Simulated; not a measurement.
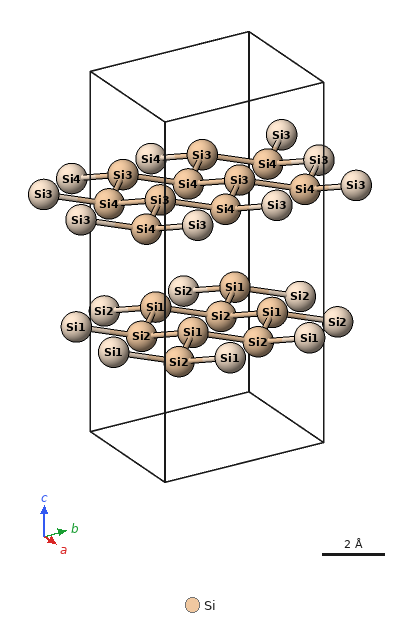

The input geometry (ball-and-stick view of the 2 × 2 repeat of the cell, with the vacuum cut short, seen slightly off an axis; neighbours outside the cell are drawn fainter; atoms are numbered from 1 in the order of the input). Near neighbours in the crystal (not all of them lie inside the picture): Si has 3 Si at 2.27 Å.

## Run report: Si, single-point calculation

The run: single-point calculation of Si (slab, 4 atoms in the cell). Method and program: DFT PBE+D3(BJ), scalar-relativistic, plane waves, PAW, PAW set soft_1, no spin polarisation.

Figures and captions count atoms from 1; the log counts them from 0 in places.

The input:
```yaml
crystal:
  lattice:
    - [3.8475254748, 0.0, 0.0]
    - [-1.9237627374, 3.3320548028, 0.0]
    - [0.0, 0.0, 18.4415958287]
  atoms:
    - { symbol: Si, position: [0.3333333333, 0.6666666667, 0.2695427207] }
    - { symbol: Si, position: [0.6666666667, 0.3333333333, 0.2440135898] }
    - { symbol: Si, position: [0.1666666667, 1.3333333333, 0.5119728204] }
    - { symbol: Si, position: [0.5, 1.0, 0.4864436895] }
basis:
  ecutwfc: 420
kpoints:
  mp_grid: { grid: [9, 9, 1] }
hamiltonian:
  xc: pbe
  pseudopotentials: { kind: paw, paw: { folder: soft_1 } }
  dispersion: d3bj
scf:
  occupations: { method: gaussian, width: 0.1 }
output:
  forces: true
  eigenvalues: true
  write_density: true
  write_potential: true
  elf: true
  volumetric_format: npy
efield:
  axis: 3
  dipole_correction: true
  ramp_width: 0.04
```

Command:
```bash
dft run input.yaml --threads 1 --pin off --max-ram 3072MiB --backend cpu --events-out ev --progress --plain --runs-dir out
```

The program's output:
```
Engine: dft, aarch64-unknown-linux-gnu
Pseudopotentials: kind: paw
Pseudopotential: Si, paw, valence charge 4, recommended cutoff 420 eV (normal), [file]
Functional definition: PBE
  parameter kappa = 0.804
  parameter beta = 0.06672455060314922
  exchange = pbe_x(kappa = kappa, mu = beta*pi^2/3)
  correlation = pbe_c(beta = beta)
Crystal: 4 atoms, lattice volume = 236.424 Å³
Basis set: ecut = 420 eV, 4633 PW (Γ), exchange–correlation on 54×54×250 points (8 copies of the dense FFT grid, shifted against one another)
Bands: 12, of which v1, the nominal top of the filled ones, is band 8 counted from 1 (7 counted from 0)
Symmetry: 2 space group operations
k-points: 25 of 81 (time reversal used)
Non-local potential: Si, projectors of the file, l = 0: 2, l = 1: 2, l = 2: 1
PAW form: soft (Blöchl's): semilocal exchange-correlation on the pseudo side does not see the compensation charge
PAW one-centre angular grid: Si, 110 points (default); XC on 64 Gauss nodes
Initial density: superposition of atomic densities (neutral atoms: chi_scale 0, normalization atom)
Initial wavefunctions: pseudopotential atomic-orbital guess
Functional: x = pbe(κ = 0.804, μ = 0.2195149727645171), c = pbe(β = 0.06672455060314922)
SCF iter   1: F=—  HF=-2542.272519 eV  |F-HF|=—  |Δ(HF+E_count)|=         —  Δρ=2.69e-2  dr2=1.87e0  ethr=3.10e-3  p=0.000 e·Å  D=4.11e-8 V/Å  ΔV_dip=-0.00 eV  dr2_dipole=9.58e-8  V_vac-E_F(+/−)=5.88/5.88 eV  ⟨swp⟩=9.2  Hψ=2822  notcnv=0
efield: sawtooth ramp at fractional position 0.8580 (placed from the atoms, in the widest stretch of the axis that holds none; the zero of the levels goes with the place), width 0.0400; the density the first Hamiltonian is built on has a dipole p = 0.000 e·Å; the dipole correction subtracts the counter field D = 4.11e-8 V/Å, which shifts the + side's vacuum level by -0.00 eV against the − side's; the planar-averaged density in the ramp window peaks in size at 8.9e-8 e/Å³
preconditioner: auto → none  [insulator: Δε(μ)=0.305 eV  Ē_g=7.286 eV  σ=0.100 eV  W_gap=0.97  n_scr=10 (ndim 8)  ℏωp=9.7 eV  f_vac=0.467  D(μ)=0.05/eV (n_scr^D=0)  ε∞_Penn≈2.8]
SCF iter   2: F=—  HF=-2541.733389 eV  |F-HF|=—  |Δ(HF+E_count)|=   5.39e-1  Δρ=1.10e-2  dr2=2.39e-1  ethr=3.10e-3  p=-0.000 e·Å  D=-1.91e-4 V/Å  ΔV_dip=0.00 eV  dr2_dipole=3.05e-6  V_vac-E_F(+/−)=4.83/4.82 eV  ⟨swp⟩=3.4  Hψ=865  notcnv=0
SCF iter   3: F=—  HF=-2541.725233 eV  |F-HF|=—  |Δ(HF+E_count)|=   8.16e-3  Δρ=3.96e-3  dr2=2.44e-1  ethr=1.49e-3  p=0.002 e·Å  D=1.75e-3 V/Å  ΔV_dip=-0.03 eV  dr2_dipole=2.29e-4  V_vac-E_F(+/−)=4.84/4.88 eV  ⟨swp⟩=3.8  Hψ=681  notcnv=0
SCF iter   4: F=—  HF=-2541.687754 eV  |F-HF|=—  |Δ(HF+E_count)|=   3.75e-2  Δρ=1.79e-3  dr2=2.13e-2  ethr=1.49e-3  p=-0.003 e·Å  D=-2.36e-3 V/Å  ΔV_dip=0.04 eV  dr2_dipole=4.45e-4  V_vac-E_F(+/−)=4.54/4.50 eV  ⟨swp⟩=3.2  Hψ=660  notcnv=0
SCF iter   5: F=—  HF=-2541.686896 eV  |F-HF|=—  |Δ(HF+E_count)|=   8.58e-4  Δρ=7.51e-4  dr2=1.59e-2  ethr=1.33e-4  p=0.015 e·Å  D=1.12e-2 V/Å  ΔV_dip=-0.21 eV  dr2_dipole=9.56e-3  V_vac-E_F(+/−)=4.51/4.71 eV  ⟨swp⟩=1.9  Hψ=429  notcnv=0
SCF iter   6: F=—  HF=-2541.684607 eV  |F-HF|=—  |Δ(HF+E_count)|=   2.29e-3  Δρ=1.56e-4  dr2=2.93e-4  ethr=9.94e-5  p=0.002 e·Å  D=1.38e-3 V/Å  ΔV_dip=-0.03 eV  dr2_dipole=1.55e-4  V_vac-E_F(+/−)=4.61/4.64 eV  ⟨swp⟩=1.4  Hψ=327  notcnv=0
SCF iter   7: F=—  HF=-2541.684587 eV  |F-HF|=—  |Δ(HF+E_count)|=   1.99e-5  Δρ=4.59e-5  dr2=6.17e-6  ethr=1.83e-6  p=0.000 e·Å  D=9.73e-5 V/Å  ΔV_dip=-0.00 eV  dr2_dipole=5.52e-7  V_vac-E_F(+/−)=4.62/4.63 eV  ⟨swp⟩=2.4  Hψ=477  notcnv=0
SCF iter   8: F=—  HF=-2541.684579 eV  |F-HF|=—  |Δ(HF+E_count)|=   7.49e-6  Δρ=1.55e-5  dr2=8.01e-7  ethr=3.86e-8  p=0.000 e·Å  D=4.82e-5 V/Å  ΔV_dip=-0.00 eV  dr2_dipole=1.26e-8  V_vac-E_F(+/−)=4.62/4.62 eV  ⟨swp⟩=2.4  Hψ=506  notcnv=0
SCF iter   9: F=—  HF=-2541.684580 eV  |F-HF|=—  |Δ(HF+E_count)|=   3.55e-7  Δρ=4.88e-6  dr2=1.27e-7  ethr=5.01e-9  p=0.000 e·Å  D=5.47e-6 V/Å  ΔV_dip=-0.00 eV  dr2_dipole=5.98e-9  V_vac-E_F(+/−)=4.62/4.62 eV  ⟨swp⟩=2.5  Hψ=472  notcnv=0
SCF iter  10: F=-2541.684580 eV  HF=-2541.684580 eV  |F-HF|=8.80e-10  |Δ(HF+E_count)|=   2.65e-8  Δρ=1.33e-6  dr2=9.03e-9  ethr=6.25e-10  p=-0.000 e·Å  D=-2.88e-6 V/Å  ΔV_dip=0.00 eV  dr2_dipole=3.52e-10  V_vac-E_F(+/−)=4.62/4.62 eV  ⟨swp⟩=14.2  Hψ=2934  notcnv=0
SCF 1 converged in 10 iterations: F = -2541.684580 eV  dr2 = 9.03e-9
  greatest PAW one-centre occupation: 0.643 electrons in one spin orbital (limit 2), on the Si atom at site 0 (counted from 0), in its partial waves of l = 0
```

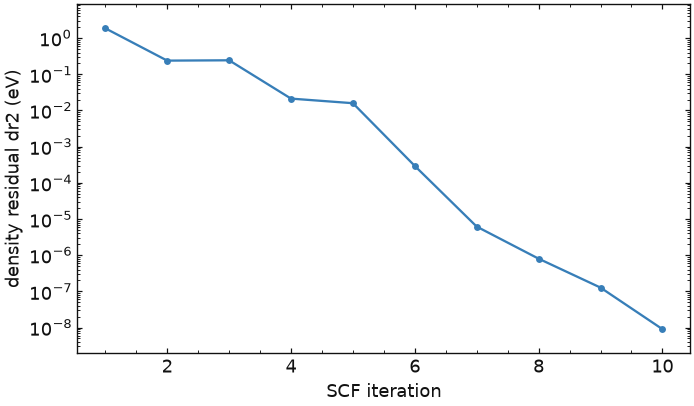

Convergence of the self-consistent field: density residual dr2 against the SCF iteration. The residual falls almost steadily, with no more than small rises.

```
WARN: The output density's exchange-correlation potential varies sharply where the density is thin. Do not read a vacuum level from v_tot or v_xc, or from such a field of the output density. On a cell that repeats whose density bears no net charge and no dipole along the vacuum's axis use v_es (v_loc + v_h of the components); under efield.dipole_correction with no amplitude use v_es + v_field, which holds any external_charges[].barrier, or the levels of the report's work_function block, which leave it out; under a non-zero efield.amplitude the vacuum is tilted and has no level; on a cell that repeats and bears such a dipole with no correction it is tilted too, and efield.dipole_correction with no amplitude gives each side of its ramp a level where efield: is served; in a cell that repeats whose density bears a net charge (total_charge, or a fill off its count) it is curved and has none; of a slab under crystal.periodic whose density bears no net charge use v_es, which has a level on each side, short of where the two are joined; of another it falls or rises all the way out and has none; of a slab beside external_charges read slab_vacuum_level instead, which it has where they leave it neutral. The grid or the basis barely resolves most such structure, and the values can differ between equally converged runs; as a rule a tighter scf.convergence.dr2_threshold does not remove it. Where the density itself ripples (under the LDA too) a higher basis.ecutwfc lessens it. The files hold the spikes' plane waves up to the density's cutoff. Files: v_tot_of_output_density and the like, and their columns of v_z.tsv (output.write_potential); v_xc_of_output_density and the like, and their columns of v_comp_z.tsv (output.write_potential_components). Measured: with its Gaussian average of σ = 0.25 Å subtracted twice, the exchange-correlation potential is over 0.1 eV at 56 of the grid points where the equally averaged density (valence and model cores) is under 1e-3 e/Å³, and 0.194 eV at the most among them, at an averaged density of 2.1e-8 e/Å³. See output.write_potential in the manual, Limitations
SCF converged after 10 iterations
Free energy (F): -2541.684580 eV
Harris-Foulkes:  -2541.684580 eV  (|F-HF|=8.80e-10)
Internal energy: -2541.684395 eV  (E = F + TS)
E sigma→0 (E₀):  -2541.684487 eV
Entropy (-TS):   -0.000185 eV (-0.046 meV/atom)
Fermi energy:    -0.876105 eV
Dipole field:    D = 0.000020 V/Å  (p = 0.000027 e·Å, saw-weighted, corrected)
Work function:   Φ+ = 4.6223 eV   Φ− = 4.6227 eV
Levels:          The Fermi level and band energies are counted from a zero that moves with the ramp; work functions are not
--- Per-component energies (eV) ---
  E_band       = -92.902873
  E_kinetic    = 156.999370
  E_local      = -1978.373023  (includes V_loc(G=0)·N_el)
  E_nonlocal   = 91.914978
  E_hartree    = 914.177586
  E_xc         = -222.244582
  E_vxc        = -185.922214  (∫ρ·V_xc dr)
  E_paw        = -2045.801348  (= ΣΔE_a)
  E_vpaw       = -5.877749  (= ΣTr[D̂ρ^β])
  E_aug_tail   = 0.000156  (compensation charges beyond the density's cutoff)
  E_efield     = 0.000000  (sawtooth field / dipole correction)
  E_vefield    = 0.000000  (∫n·V_field dr)
  E_ewald      = 542.604894
  E_disp       = -0.962424  (pairwise vdW)
  E_smearing   = -0.000185  (= −TS)
  E_closure    = -0.000000  (closes the sum)
  Σ components = -2541.684580   (vs F -2541.684580, Δ=0.00e0)
--- Forces (eV/Å), atoms counted from 1 ---
  atom   1  Si     0.00000000     0.03288429     0.17050803
  atom   2  Si     0.00000000     0.01278970     0.02743735
  atom   3  Si     0.00000000    -0.01278541    -0.02743350
  atom   4  Si     0.00000000    -0.03288870    -0.17047193
  max |Σ_I F_I| component: 4.00e-5 eV/Å
--- Band table (eV; the first three rows and the last of 25) ---
  k-point 0: bands = ["-12.0310", "-11.9379", "-4.4824", "-3.6572", "-2.0718", "-2.0674", "-2.0631", "-2.0591", "1.1604", "1.1768", "1.3379", "2.1314"]
  k-point 1: bands = ["-11.8853", "-11.7927", "-4.3721", "-3.6156", "-3.0510", "-2.9699", "-2.3280", "-2.2970", "1.4155", "1.5195", "1.5880", "2.4796"]
  k-point 2: bands = ["-11.4539", "-11.3635", "-4.9529", "-4.8415", "-3.7868", "-3.0284", "-2.8186", "-2.7742", "0.9737", "1.0419", "1.5459", "2.4317"]
  k-point 24: bands = ["-10.3588", "-10.2684", "-6.8955", "-6.8771", "-4.4590", "-4.4145", "-2.7794", "-2.0059", "0.6970", "0.7150", "3.0992", "3.1630"]
```

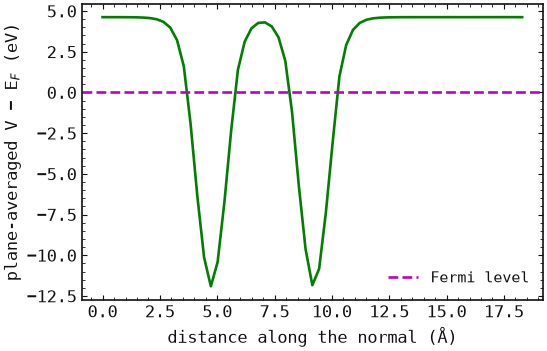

Plane average of the electrostatic potential energy of an electron across the cell, from the Fermi level. The vacuum level lies 4.62 eV above the Fermi level.

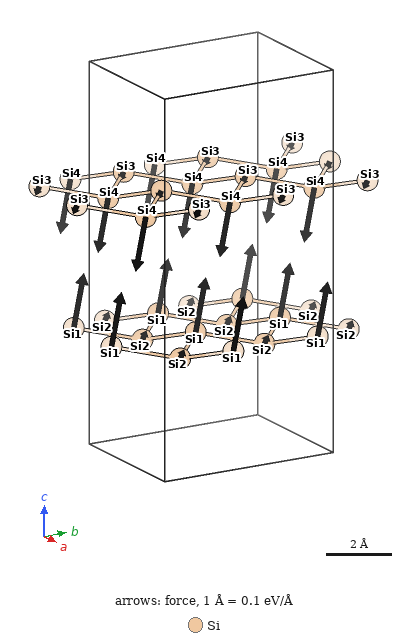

Forces on the atoms as black arrows (ball-and-stick view of the 2 × 2 repeat of the cell, with the vacuum cut short, seen slightly off an axis; neighbours outside the cell are drawn fainter; atoms are numbered from 1 in the order of the input). The largest act on Si1, Si4 (0.17 eV/Å). The geometry is not a stationary point of this energy.

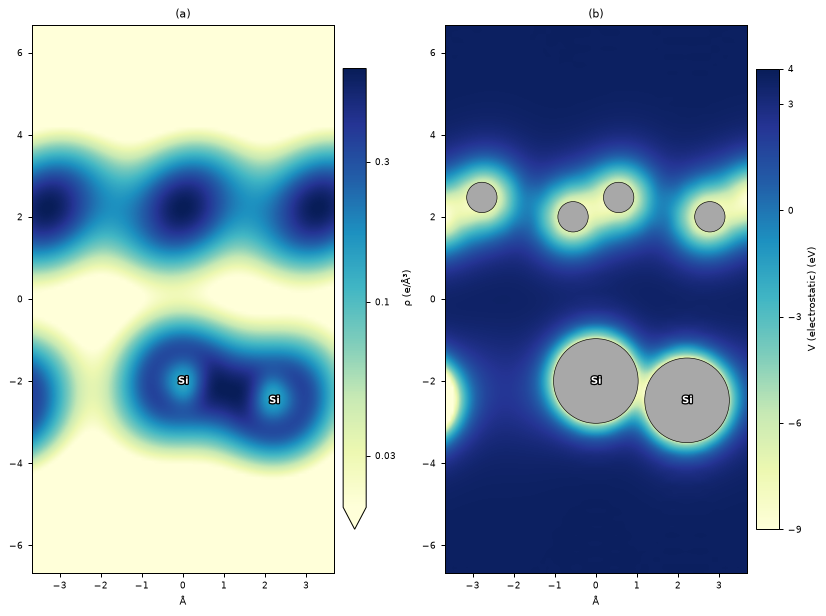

(a) valence pseudo-density; (b) electrostatic potential energy of an electron on the (110) plane of the calculation cell, a cut from vacuum to vacuum. Grey discs, where drawn, cover atomic cores. Atoms in the plane: Si. Si–Si (2.27 Å): ρ is about 0.62 e/Å³ halfway, a local maximum along the line. The density dies away to nearly zero in the vacuum. Core electrons are frozen (PAW), so the fields are smoothed inside the atomic spheres.

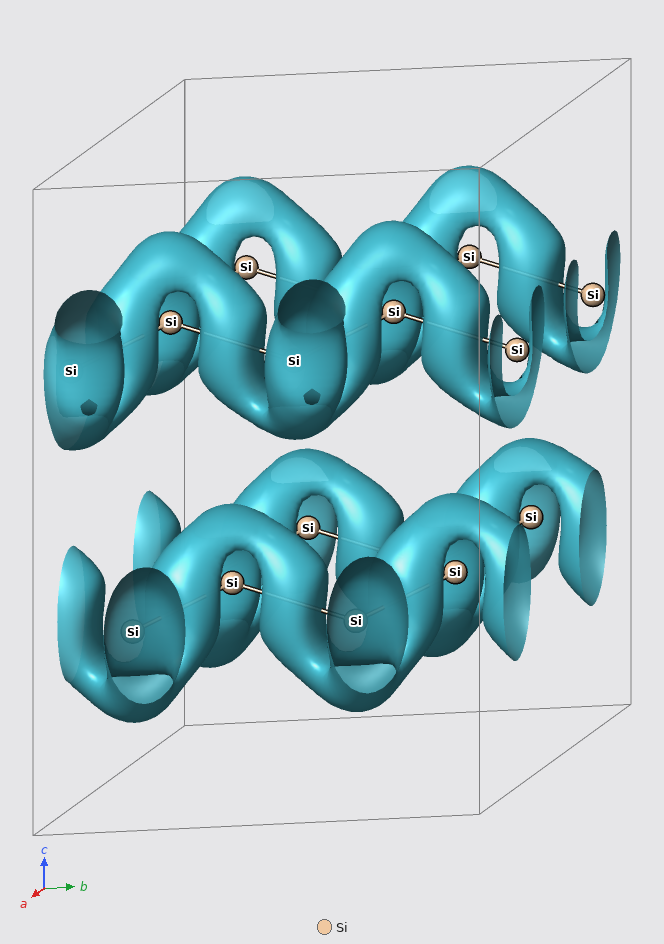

Isosurface of the ELF at 0.75 (cyan), seen slightly off an axis. Only the valence region is drawn (cores and ρ < 0.01 e/Å³ removed). Sticks mark near contacts. Counts are for one cell; the picture repeats the cell along the surface. Along the contacts the grid gives the following. Si–Si (2.27 Å): the ELF peaks at about 0.95 between the atoms, which marks localised, shared-pair bonding.

Key numbers:

- outcome: converged
- electrons treated: 16
- free energy: −2541.6846 eV
- work function, top face: 4.62 eV
- work function, bottom face: 4.62 eV
- Fermi energy: −0.876 eV
- gap on the k-point mesh: 0.33 eV
- work function (upper face): 4.62 eV
- largest force (length of the vector): 0.174 eV/Å
- hardware: 1 thread of Arm Neoverse N1, 98 GiB of memory available, shared host
- wall time: 19 s
- peak memory: 0.37 GiB

Remarks:

Warnings of the run: the exchange-correlation potential is rough where the density is thin.
